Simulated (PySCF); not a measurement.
# C₅H₁₁S−: electronic excitations at several levels of theory, part 2 of 2

PySCF 2.14.0. Atoms count from 0. Earlier steps stand in the parts before.

## 6. TDDFT and polarisability: B3LYP/def2-SVPD

Job settings and geometry (Å):

```
{"job": {"kind": "uv", "xc": "B3LYP", "basis": "def2-SVPD", "ip": true}, "charge": -1, "multiplicity": 1}
C     -1.509130     1.293698    -0.201485
C     -0.474251     0.289947     0.289825
C     -1.005308    -1.137563     0.146157
C      0.886953     0.527412    -0.406430
C      1.923361    -0.517838     0.006526
S      1.535959     2.200330    -0.095783
H     -2.432823     1.268231     0.404233
H     -1.788057     1.081303    -1.250634
H     -1.042853     2.292298    -0.161588
H     -0.289656     0.498410     1.361294
H     -2.011986    -1.239072     0.589461
H     -1.087518    -1.416505    -0.920171
H     -0.353702    -1.880091     0.632497
H      0.699664     0.387187    -1.496354
H      2.085476    -0.463821     1.097183
H      1.653164    -1.559172    -0.265220
H      2.883438    -0.269113    -0.469105
```

With the program's defaults for keys left out, this is: TDDFT B3LYP/def2-SVPD, vertical, gas phase, core orbitals frozen in the response.

The program printed:

```text
coarse grid: 13880 points
cycle   1  E = -594.9473289816  dE =  1.981e-01  |g| = 5.936e-01  |ddm| = 6.176e+00
cycle   2  E = -594.6087453468  dE =  3.386e-01  |g| = 1.105e+00  |ddm| = 2.707e+01
cycle   3  E = -595.0680727580  dE = -4.593e-01  |g| = 1.885e-01  |ddm| = 2.680e+01
cycle   4  E = -595.0780612197  dE = -9.988e-03  |g| = 5.929e-02  |ddm| = 4.913e-01
cycle   5  E = -595.0790007330  dE = -9.395e-04  |g| = 1.292e-02  |ddm| = 2.143e-01
cycle   6  E = -595.0790358065  dE = -3.507e-05  |g| = 6.470e-03  |ddm| = 4.793e-02
cycle   7  E = -595.0790472785  dE = -1.147e-05  |g| = 1.238e-03  |ddm| = 1.736e-02
cycle   8  E = -595.0790476511  dE = -3.727e-07  |g| = 5.256e-04  |ddm| = 5.832e-03
final grid: 126880 points
cycle   9  E = -595.1561338527  dE = -6.444e-05  |g| = 5.297e-03  |ddm| = 1.855e-01
cycle  10  E = -595.1561275947  dE =  6.258e-06  |g| = 7.103e-03  |ddm| = 2.381e-02
cycle  11  E = -595.1561411605  dE = -1.357e-05  |g| = 9.002e-04  |ddm| = 1.224e-02
cycle  12  E = -595.1561413880  dE = -2.274e-07  |g| = 2.348e-04  |ddm| = 2.417e-03
cycle  13  E = -595.1561414012  dE = -1.320e-08  |g| = 5.414e-05  |ddm| = 5.140e-04
cycle  14  E = -595.1561414020  dE = -7.954e-10  |g| = 1.482e-05  |ddm| = 1.520e-04
converged SCF energy = -595.1561414020

Static polarisability (au): isotropic 110.230, principal 93.819 112.329 124.543

Singlet excitations
state   eV       nm        f      main configurations
  1   3.0224    410.2   0.01484   H->L 0.98
  2   3.0649    404.5   0.00164   H-1->L 0.98
  3   3.7694    328.9   0.01313   H->L+1 0.63, H-1->L+1 0.33
  4   3.8092    325.5   0.00861   H-1->L+1 0.63, H->L+1 0.29
  5   3.8814    319.4   0.05855   H->L+2 0.73, H->L+4 0.16
  6   3.9152    316.7   0.00247   H->L+3 0.66, H-1->L+3 0.13, H->L+2 0.09
  7   3.9291    315.6   0.04898   H-1->L+2 0.70, H-1->L+4 0.16
  8   3.9835    311.2   0.00849   H-1->L+3 0.68, H-1->L+2 0.14
  9   4.1259    300.5   0.00704   H->L+4 0.76, H->L+3 0.10, H->L+2 0.09
 10   4.1881    296.0   0.01831   H-1->L+4 0.74, H-1->L+3 0.11, H-1->L+2 0.10

Triplet excitations (Tamm-Dancoff, eV): 2.9925 3.0462 3.6763 3.7321
Vertical ionisation energy (delta-SCF) = 2.0887 eV
```

Wall time 1.9 min (1 thread, shared host).

In short: HOMO 0.03 eV, LUMO 3.63 eV; lowest singlet 3.02 eV.

## 7. TDDFT and polarisability: PBE0/def2-SVPD

The job, as its differences from that of step 6:

```diff
@@ -1,2 +1,2 @@
-{"job": {"kind": "uv", "xc": "B3LYP", "basis": "def2-SVPD", "ip": true}, "charge": -1, "multiplicity": 1}
+{"job": {"kind": "uv", "xc": "PBE0", "basis": "def2-SVPD", "ip": true}, "charge": -1, "multiplicity": 1}
 C     -1.509130     1.293698    -0.201485
```

Method: TDDFT PBE0/def2-SVPD, vertical, gas phase, core orbitals frozen in the response.

The program printed:

```text
coarse grid: 13880 points
cycle   1  E = -594.5717559216  dE =  2.195e-01  |g| = 5.439e-01  |ddm| = 5.789e+00
cycle   2  E = -594.4714555725  dE =  1.003e-01  |g| = 7.777e-01  |ddm| = 5.420e+00
cycle   3  E = -594.6829172628  dE = -2.115e-01  |g| = 9.296e-02  |ddm| = 4.650e+00
cycle   4  E = -594.6849240954  dE = -2.007e-03  |g| = 3.905e-02  |ddm| = 2.575e-01
cycle   5  E = -594.6853204923  dE = -3.964e-04  |g| = 7.146e-03  |ddm| = 1.258e-01
cycle   6  E = -594.6853322481  dE = -1.176e-05  |g| = 2.377e-03  |ddm| = 2.096e-02
cycle   7  E = -594.6853337449  dE = -1.497e-06  |g| = 6.446e-04  |ddm| = 9.249e-03
final grid: 126880 points
cycle   8  E = -594.7521895647  dE = -5.716e-05  |g| = 9.372e-03  |ddm| = 1.678e-01
cycle   9  E = -594.7521674724  dE =  2.209e-05  |g| = 1.284e-02  |ddm| = 3.963e-02
cycle  10  E = -594.7522128152  dE = -4.534e-05  |g| = 1.227e-03  |ddm| = 2.411e-02
cycle  11  E = -594.7522132234  dE = -4.082e-07  |g| = 2.854e-04  |ddm| = 3.268e-03
cycle  12  E = -594.7522132427  dE = -1.930e-08  |g| = 7.451e-05  |ddm| = 7.512e-04
cycle  13  E = -594.7522132442  dE = -1.532e-09  |g| = 2.563e-05  |ddm| = 2.545e-04
cycle  14  E = -594.7522132444  dE = -1.771e-10  |g| = 3.811e-06  |ddm| = 6.126e-05
converged SCF energy = -594.7522132444

Static polarisability (au): isotropic 107.840, principal 92.143 109.783 121.595

Singlet excitations
state   eV       nm        f      main configurations
  1   3.3443    370.7   0.01658   H->L 0.98
  2   3.3883    365.9   0.00272   H-1->L 0.98
  3   4.0618    305.2   0.00880   H->L+1 0.64, H-1->L+1 0.14, H->L+4 0.09
  4   4.0938    302.9   0.05078   H->L+2 0.48, H-1->L+1 0.17, H->L+4 0.15
  5   4.1103    301.6   0.01348   H-1->L+1 0.50, H->L+1 0.15, H->L+2 0.13
  6   4.1460    299.0   0.04856   H-1->L+2 0.53, H-1->L+4 0.16, H-1->L+3 0.15
  7   4.1999    295.2   0.00206   H->L+3 0.62, H->L+2 0.13, H-1->L+3 0.10
  8   4.2599    291.0   0.00886   H-1->L+3 0.63, H-1->L+2 0.18
  9   4.3970    282.0   0.01507   H->L+4 0.71, H->L+2 0.14, H->L+3 0.09
 10   4.4635    277.8   0.03068   H-1->L+4 0.70, H-1->L+2 0.14, H-1->L+3 0.08

Triplet excitations (Tamm-Dancoff, eV): 3.3012 3.3594 3.8806 3.9371
Vertical ionisation energy (delta-SCF) = 2.0336 eV
```

Wall time 1.9 min (1 thread, shared host).

In short: HOMO -0.16 eV, LUMO 3.91 eV; lowest singlet 3.34 eV.

## 8. Ultraviolet spectrum: BHandHLYP/def2-SVPD

The job, as its differences from that of step 7:

```diff
@@ -1,2 +1,2 @@
-{"job": {"kind": "uv", "xc": "PBE0", "basis": "def2-SVPD", "ip": true}, "charge": -1, "multiplicity": 1}
+{"job": {"kind": "uv", "xc": "BHandHLYP", "basis": "def2-SVPD", "ip": true}, "charge": -1, "multiplicity": 1}
 C     -1.509130     1.293698    -0.201485
```

Level: TDDFT BHandHLYP/def2-SVPD, vertical, gas phase, core orbitals frozen in the response.

The program printed:

```text
coarse grid: 13880 points
cycle   1  E = -594.8479844124  dE =  3.671e-01  |g| = 4.861e-01  |ddm| = 5.609e+00
cycle   2  E = -594.8751470250  dE = -2.716e-02  |g| = 4.437e-01  |ddm| = 2.472e+00
cycle   3  E = -594.9417264686  dE = -6.658e-02  |g| = 4.585e-02  |ddm| = 1.427e+00
cycle   4  E = -594.9422485620  dE = -5.221e-04  |g| = 2.558e-02  |ddm| = 1.587e-01
cycle   5  E = -594.9424228714  dE = -1.743e-04  |g| = 4.456e-03  |ddm| = 6.778e-02
cycle   6  E = -594.9424286087  dE = -5.737e-06  |g| = 1.419e-03  |ddm| = 1.604e-02
final grid: 126880 points
cycle   7  E = -594.9928729628  dE = -2.850e-05  |g| = 2.206e-03  |ddm| = 1.016e-01
cycle   8  E = -594.9928737326  dE = -7.698e-07  |g| = 1.670e-03  |ddm| = 1.354e-02
cycle   9  E = -594.9928744843  dE = -7.517e-07  |g| = 1.944e-04  |ddm| = 3.278e-03
cycle  10  E = -594.9928744971  dE = -1.275e-08  |g| = 9.603e-05  |ddm| = 9.455e-04
cycle  11  E = -594.9928744998  dE = -2.735e-09  |g| = 2.529e-05  |ddm| = 3.091e-04
cycle  12  E = -594.9928745000  dE = -2.360e-10  |g| = 7.492e-06  |ddm| = 9.099e-05
converged SCF energy = -594.9928745000

Static polarisability (au): isotropic 102.898, principal 88.771 104.200 115.724

Singlet excitations
state   eV       nm        f      main configurations
  1   3.9623    312.9   0.02516   H->L 0.90
  2   4.0007    309.9   0.00743   H-1->L 0.90
  3   4.2853    289.3   0.03572   H->L+2 0.48, H->L+4 0.31, H->L+3 0.13
  4   4.3330    286.1   0.03534   H-1->L+2 0.49, H-1->L+4 0.31, H-1->L+3 0.12
  5   4.5254    274.0   0.02101   H->L+1 0.54, H->L+5 0.13, H->L+2 0.13
  6   4.5705    271.3   0.01094   H-1->L+1 0.42, H->L+3 0.28
  7   4.6349    267.5   0.00177   H-1->L+3 0.46, H-1->L+1 0.27, H->L+3 0.11
  8   4.7250    262.4   0.01241   H-1->L+3 0.25, H->L+3 0.24, H->L+1 0.23
  9   4.8943    253.3   0.02306   H->L+4 0.54, H->L+2 0.17
 10   4.9613    249.9   0.04344   H-1->L+4 0.53, H-1->L+2 0.15, H-1->L+1 0.10

Triplet excitations (Tamm-Dancoff, eV): 3.9037 3.9555 4.0861 4.1381
Vertical ionisation energy (delta-SCF) = 1.8627 eV
```

Wall time 2.2 min (1 thread, shared host).

Key values: HOMO -1.09 eV, LUMO 4.36 eV; lowest singlet 3.96 eV.

## 9. Comparing the runs: electronic excitations

Excitations and ground-state properties, with basis size and wall time:

| run | lowest singlet (eV) | brightest (eV) | f | gap (eV) | α (Å³) | functions | time |
| --- | --- | --- | --- | --- | --- | --- | --- |
| HF/def2-SVPD | 4.65 | 5.75 | 0.068 | 8.37 | 14.36 | 215 | 34 s |
| LDA/def2-SVPD | 2.51 | 3.67 | 0.059 | 2.50 | 17.55 | 215 | 1.8 min |
| PBE/def2-SVPD | 2.44 | 3.55 | 0.053 | 2.43 | 17.24 | 215 | 2.6 min |
| B3LYP/def2-SVPD | 3.02 | 3.88 | 0.059 | 3.60 | 16.33 | 215 | 1.9 min |
| PBE0/def2-SVPD | 3.34 | 4.09 | 0.051 | 4.08 | 15.98 | 215 | 1.9 min |
| BHandHLYP/def2-SVPD | 3.96 | 4.96 | 0.043 | 5.45 | 15.25 | 215 | 2.2 min |

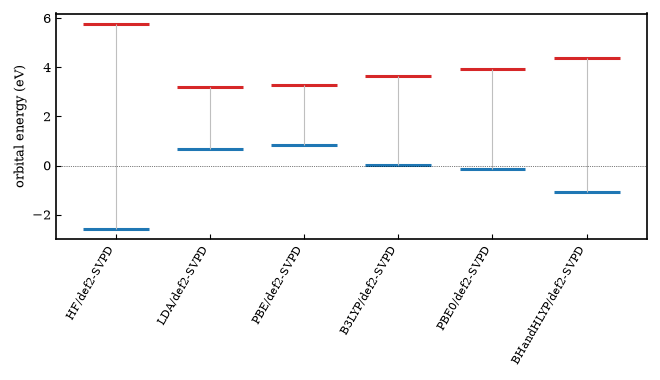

HOMO (blue) and LUMO (red) run by run.

## 10. Summary of results

What follows sums up all 2 parts.

```
                                quantity                        value
                             point group                           C1
    rotational constants (main isotopes)         3.79, 2.13, 1.46 GHz
           lowest singlet (HF/def2-SVPD)  4.65 eV (267 nm), f = 0.034
brightest single state of those computed  state 8, 5.75 eV, f = 0.068
                          lowest triplet                      4.30 eV
       vertical ionisation energy (ΔSCF)                      0.85 eV
             range of the lowest singlet              2.44 to 4.65 eV
```

Single values in the summary come from the first run of each kind that ended normally (HF/def2-SVPD), which need not be the best level. Over 4 steps the energy fell by 0.067 eV; of the close pairs, C0–H7 changed most, 1.090 to 1.106 Å. The lowest singlet, at 4.65 eV, is HOMO→LUMO+1 0.71, HOMO→LUMO+2 0.13 and is weak; of the 10 states computed, the strongest absorption comes from state 8 at 5.75 eV (the last state computed is bright too, and its partners may lie past the list). The lowest triplet lies 0.35 eV below the lowest singlet (triplets in Tamm-Dancoff, singlets in full TDDFT). In the gas-phase run even the lowest singlet lies above the computed detachment energy of this anion, so its states are not to be taken as bound. At HF/def2-SVPD, all states lie near or above the ionisation energy, where they hang on the basis. ΔSCF puts the ionisation energy at 0.85 eV, 1.74 eV below −ε(HOMO). The lowest singlet runs from 2.44 eV (PBE/def2-SVPD) to 4.65 eV (HF/def2-SVPD), while the orbital gap spans 2.43 to 8.37 eV. The lowest state need not be the same one in every run. The runs solved for a few states only, so the brightest column depends on that window.
